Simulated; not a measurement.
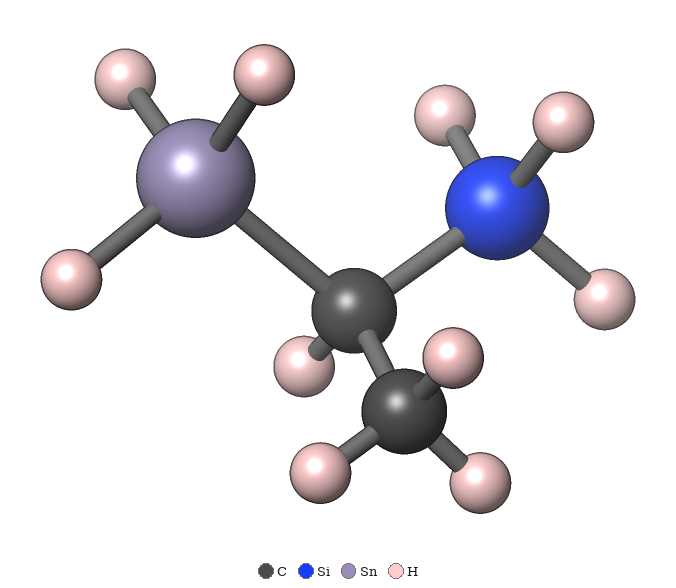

(Drawn from a calculation with the program.)

Ball-and-stick drawing of a structure.

### What is the molecular formula?

C₂H₁₀SiSn, 14 atoms: 2 carbon, 10 hydrogen, 1 silicon and 1 tin.

### Name functional groups in it.

Among them: Si–H bond.

### How many bonds of each kind are drawn?

4 C–H, 3 Si–H, 3 Sn–H, 1 C–C, 1 C–Si, 1 C–Sn.

The PBE0-D4/def2-TZVP relaxation behind this (14 atoms in its input) needed 27 s (wall time) on one NVIDIA H100 GPU, with 2 threads of AMD EPYC 7R13. The host and GPU were shared with other jobs. The program was a development build.
